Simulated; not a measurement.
**Single-point calculation of InH₂OF**

System: InH₂OF, SMILES [OH][InH][F].
Method: PBE/def2-TZVPP, RKS, core potentials def2-TZVPP.

The geometry was optimised with B3LYP/def2-SVP.

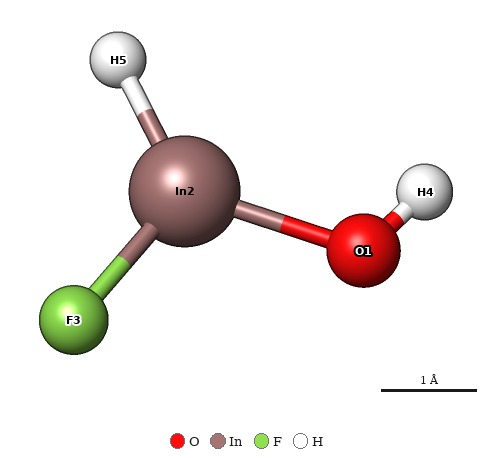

*The structure (ball-and-stick view, seen at a tilt; atoms are numbered from 1 in the order of the input). Sticks mark near contacts.*

**Input**
```yaml
crystal:
  periodic: [false, false, false]
  atoms:
    - {symbol: O, position_ang: [-1.305766, -0.348975, -0.589611]}
    - {symbol: In, position_ang: [0.482388, 0.034673, 0.212482]}
    - {symbol: F, position_ang: [1.214129, -1.669900, 0.857766]}
    - {symbol: H, position_ang: [-1.737144, 0.445891, -0.934250]}
    - {symbol: H, position_ang: [1.396193, 1.464711, 0.412213]}
basis:
  gaussian:
    orbitals: def2-TZVPP
hamiltonian:
  xc: pbe
```

Run on 1 thread of Arm Neoverse V2, 24 GiB of memory available, shared host.

Run as:
```bash
dft run in.yaml --threads 1 --pin off --max-ram 3480MiB --events-out events.jsonl --progress --plain --runs-dir runs
```

**Log**
```
Functional definition: PBE
  name "PBE"
  parameter kappa = 0.804
  parameter beta = 0.06672455060314922
  exchange = pbe_x(kappa = kappa, mu = beta*pi^2/3)
  correlation = pbe_c(beta = beta)
813 factors; their error is unknown
mean field evaluation 1: about -9957.5321 eV, gradient 8.3e1 eV
mean field evaluation 2: about -9815.8202 eV, gradient 2.3e2 eV
mean field evaluation 4: about -9967.0619 eV, gradient 3.1e1 eV
mean field evaluation 8: about -9968.8875 eV, gradient 3.0e-1 eV
mean field evaluation 16: about -9968.8775 eV, gradient 4.3e-5 eV
mean field -9968.87752358 eV, -366.3494918437 hartree, gradient 4.3e-5 eV, S^2 0.000000; 0 other end points of the search recorded, 0 dependent functions left out
reference -9968.87758129 eV, -366.3494939644 hartree; 20, 20 occupied and 120, 120 virtual orbitals, 813 factors
Total energy: -9968.87758129 eV, -366.3494939644 hartree
```

**Results in brief**

- outcome: converged
- total energy: −366.349494 hartree
- basis functions: 140
- SCF solution under orbital rotations: stable
- wall time: 1.9 s
- peak memory: 0.13 GiB
